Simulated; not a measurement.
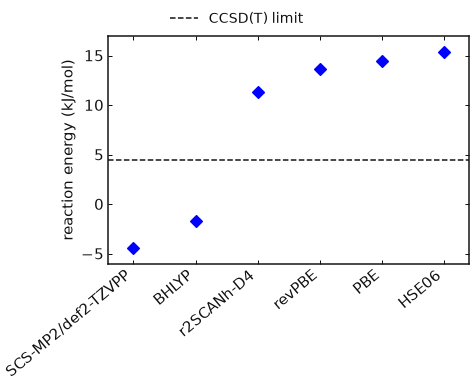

Electronic reaction energy of GaPH₄S (S[PH][GaH2]) + C₂H₇N (CNC) → C₂H₈GaN (C[N](C)[GaH2]) + PH₃S (PS) (SMILES in brackets) at several levels (functionals in def2-TZVPP unless a basis is named), isolated molecules at PBE0-D4 triple-zeta geometries, minima by their frequencies, no zero-point or thermal terms. The line is frozen-core CCSD(T) at the basis limit (MP2 extrapolated from triple and quadruple zeta, plus CCSD(T) less MP2 in a smaller set). No dispersion term is added to BHLYP, revPBE, PBE and HSE06. The distance of SCS-MP2/def2-TZVPP to the limit includes basis error.

Q: What do zero-point energy and temperature add?

A: Zero-point change −8.9 kJ/mol; at 298.15 K and 1 bar the CCSD(T) limit plus thermal terms gives an enthalpy of reaction of −3.8 and a free energy of −3.4 kJ/mol (harmonic PBE0-D4 modes, ideal gas).

Q: Which level comes closest to the line (CCSD(T) limit), and which misses most?

A: Closest BHLYP (−1.7 kJ/mol), against 4.4 kJ/mol; farthest HSE06 (15.4 kJ/mol).

Note: no scalar relativity up to krypton; outer-core shells are correlated without core-valence functions, which makes the correlated values less sure.
